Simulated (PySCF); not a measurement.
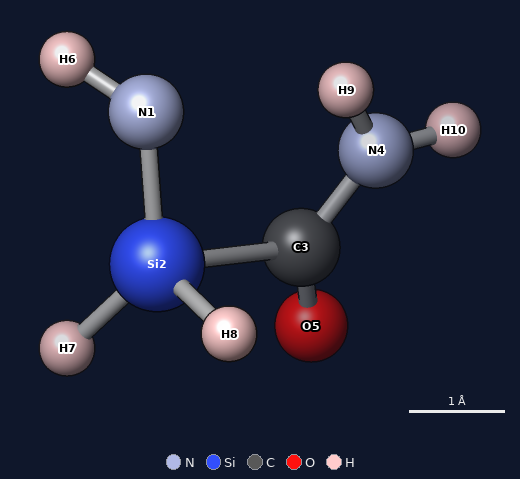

Figure 1. The structure (ball-and-stick view, seen at a tilt; atoms are numbered from 1 in the order of the input). Bond lengths as drawn: C–N 1.32 Å, C–O 1.20 Å, C–Si 2.01 Å, H–N 1.01 Å, H–Si 1.46 to 1.47 Å and N–Si 1.65 Å.

**Run report: CH5N2OSi, property calculation**

CH5N2OSi, multiplicity 2, computed with r2SCAN/cc-pVDZ, UKS (PySCF 2.14.0).

The geometry comes from this level: GFN2-xTB.

Input (job.py)
```python
# [NH][SiH2]C(N)=O
from pyscf import gto, dft

mol = gto.M(
    atom=[
    ('N', (-1.684880, -0.157170, -0.176920)),
    ('Si', (-0.365640, -1.128560, -0.353110)),
    ('C', (1.007920, 0.309360, -0.065640)),
    ('N', (0.567140, 1.261820, 0.732800)),
    ('O', (2.088990, 0.174690, -0.567440)),
    ('H', (-2.393150, -0.028000, -0.881800)),
    ('H', (0.118150, -1.855570, -1.523230)),
    ('H', (-0.071710, -1.874390, 0.876250)),
    ('H', (-0.412240, 1.244100, 0.976810)),
    ('H', (1.145410, 2.053710, 0.982280)),
],
    max_memory=1860,
    spin=1,
    verbose=3,
    charge=0,
    basis='cc-pvdz',
)

mf = dft.UKS(mol, xc='r2scan')
mf = mf.density_fit(auxbasis='def2-universal-jkfit')
mf.conv_tol = 1e-10
mf.grids.level = 4
mf.kernel()
if not mf.converged:
    mf = mf.newton().run(mf.mo_coeff, mf.mo_occ)

e_final = mf.e_tot
print(f'total energy: {e_final:.8f} hartree')
dip = mf.dip_moment()
pop, q = mf.mulliken_pop()
quad = mf.quad_moment()
```

Run on 1 thread of Arm Neoverse V2, 24 GiB of memory available, shared host.

Launched with:
```bash
OMP_NUM_THREADS=1 python job.py
```

The program's output
```
WARN: HOMO -0.264221588459641 >= LUMO -0.26422158845964

converged SCF energy = -515.151759220951  <S^2> = 0.76067724  2S+1 = 2.0106489
total energy: -515.15175922 hartree
Dipole moment(X, Y, Z, Debye): -1.51467,  1.47409,  0.64432
 ** Mulliken pop       alpha | beta **
pop of  0 N 1s        1.00469 | 1.00409
pop of  0 N 2s        0.40264 | 0.38164
pop of  0 N 3s        0.39672 | 0.38838
pop of  0 N 2px       0.43736 | 0.29049
pop of  0 N 2py       0.46570 | 0.28843
pop of  0 N 2pz       0.44331 | 0.36375
pop of  0 N 3px       0.23026 | 0.14611
pop of  0 N 3py       0.33404 | 0.21830
pop of  0 N 3pz       0.29778 | 0.25063
pop of  0 N 3dxy      0.00100 | 0.00155
pop of  0 N 3dyz      0.00097 | 0.00080
pop of  0 N 3dz^2     0.00136 | 0.00102
pop of  0 N 3dxz      0.00216 | 0.00221
pop of  0 N 3dx2-y2    0.00092 | 0.00121
pop of  1 Si 1s        0.99998 | 0.99998
pop of  1 Si 2s        1.01251 | 1.01247
pop of  1 Si 3s        0.37822 | 0.38389
pop of  1 Si 4s        0.13790 | 0.15768
pop of  1 Si 2px       1.00198 | 1.00196
pop of  1 Si 2py       1.00174 | 1.00173
pop of  1 Si 2pz       1.00120 | 1.00121
pop of  1 Si 3px       0.23244 | 0.24380
pop of  1 Si 3py       0.24314 | 0.26230
pop of  1 Si 3pz       0.25976 | 0.26849
pop of  1 Si 4px       0.06727 | 0.08119
pop of  1 Si 4py       0.09798 | 0.11988
pop of  1 Si 4pz       0.13466 | 0.15055
pop of  1 Si 3dxy      0.05773 | 0.03511
pop of  1 Si 3dyz      0.04361 | 0.03949
pop of  1 Si 3dz^2     0.02385 | 0.02273
pop of  1 Si 3dxz      0.03590 | 0.03625
pop of  1 Si 3dx2-y2    0.03439 | 0.02641
pop of  2 C 1s        1.00567 | 1.00554
pop of  2 C 2s        0.36165 | 0.34423
pop of  2 C 3s        0.23866 | 0.20486
pop of  2 C 2px       0.38327 | 0.34318
pop of  2 C 2py       0.35384 | 0.31950
pop of  2 C 2pz       0.29505 | 0.29383
pop of  2 C 3px       0.09244 | 0.09630
pop of  2 C 3py       0.11191 | 0.11114
pop of  2 C 3pz       0.10889 | 0.11034
pop of  2 C 3dxy      0.02973 | 0.02487
pop of  2 C 3dyz      0.01209 | 0.01036
pop of  2 C 3dz^2     0.01979 | 0.01912
pop of  2 C 3dxz      0.01819 | 0.01781
pop of  2 C 3dx2-y2    0.01738 | 0.01781
pop of  3 N 1s        1.00516 | 1.00513
pop of  3 N 2s        0.37396 | 0.37082
pop of  3 N 3s        0.28203 | 0.28229
pop of  3 N 2px       0.40215 | 0.39492
pop of  3 N 2py       0.40695 | 0.39619
pop of  3 N 2pz       0.44116 | 0.44362
pop of  3 N 3px       0.15051 | 0.15080
pop of  3 N 3py       0.18759 | 0.18738
pop of  3 N 3pz       0.28008 | 0.28307
pop of  3 N 3dxy      0.00272 | 0.00255
pop of  3 N 3dyz      0.00193 | 0.00174
pop of  3 N 3dz^2     0.00186 | 0.00182
pop of  3 N 3dxz      0.00152 | 0.00145
pop of  3 N 3dx2-y2    0.00307 | 0.00270
pop of  4 O 1s        1.00432 | 1.00412
pop of  4 O 2s        0.43396 | 0.42790
pop of  4 O 3s        0.44114 | 0.44260
pop of  4 O 2px       0.47488 | 0.43520
pop of  4 O 2py       0.53421 | 0.44394
pop of  4 O 2pz       0.46779 | 0.44925
pop of  4 O 3px       0.23607 | 0.23065
pop of  4 O 3py       0.32113 | 0.28357
pop of  4 O 3pz       0.28326 | 0.27662
pop of  4 O 3dxy      0.00215 | 0.00219
pop of  4 O 3dyz      0.00046 | 0.00049
pop of  4 O 3dz^2     0.00142 | 0.00144
pop of  4 O 3dxz      0.00304 | 0.00303
pop of  4 O 3dx2-y2    0.00249 | 0.00251
pop of  5 H 1s        0.34869 | 0.36769
pop of  5 H 2s        0.05338 | 0.06180
pop of  5 H 2px       0.01203 | 0.01007
pop of  5 H 2py       0.00835 | 0.00636
pop of  5 H 2pz       0.01166 | 0.01045
pop of  6 H 1s        0.36648 | 0.36993
pop of  6 H 2s        0.16150 | 0.16546
pop of  6 H 2px       0.00129 | 0.00136
pop of  6 H 2py       0.00189 | 0.00197
pop of  6 H 2pz       0.00366 | 0.00373
pop of  7 H 1s        0.38693 | 0.34368
pop of  7 H 2s        0.17642 | 0.14380
pop of  7 H 2px       0.00078 | 0.00089
pop of  7 H 2py       0.00163 | 0.00184
pop of  7 H 2pz       0.00390 | 0.00371
pop of  8 H 1s        0.34751 | 0.34894
pop of  8 H 2s        0.05341 | 0.05718
pop of  8 H 2px       0.01790 | 0.01786
pop of  8 H 2py       0.00563 | 0.00548
pop of  8 H 2pz       0.00715 | 0.00715
pop of  9 H 1s        0.35926 | 0.35527
pop of  9 H 2s        0.06277 | 0.05584
pop of  9 H 2px       0.00927 | 0.00917
pop of  9 H 2py       0.01249 | 0.01240
pop of  9 H 2pz       0.00727 | 0.00735
In total            24.00000 | 23.00000
 ** Mulliken atomic charges   ( Nelec_alpha | Nelec_beta ) **
charge of  0N =     -0.35753  (     4.01892      3.33861 )
charge of  1Si =      0.39064  (     6.76424      6.84512 )
charge of  2C =      0.03254  (     3.04856      2.91890 )
charge of  3N =     -0.06518  (     3.54070      3.52448 )
charge of  4O =     -0.20983  (     4.20633      4.00350 )
charge of  5H =      0.10953  (     0.43411      0.45636 )
charge of  6H =     -0.07728  (     0.53482      0.54246 )
charge of  7H =     -0.06357  (     0.56965      0.49392 )
charge of  8H =      0.13178  (     0.43161      0.43661 )
charge of  9H =      0.10892  (     0.45106      0.44003 )
Traceless quadrupole moment (Debye*A):
```

Results in brief

- outcome: converged
- total energy: −515.151759 hartree
- basis functions: 99
- ⟨S²⟩: 0.761
- dipole moment: 2.21 D
- wall time: 1.8 min
- peak memory: 0.55 GiB
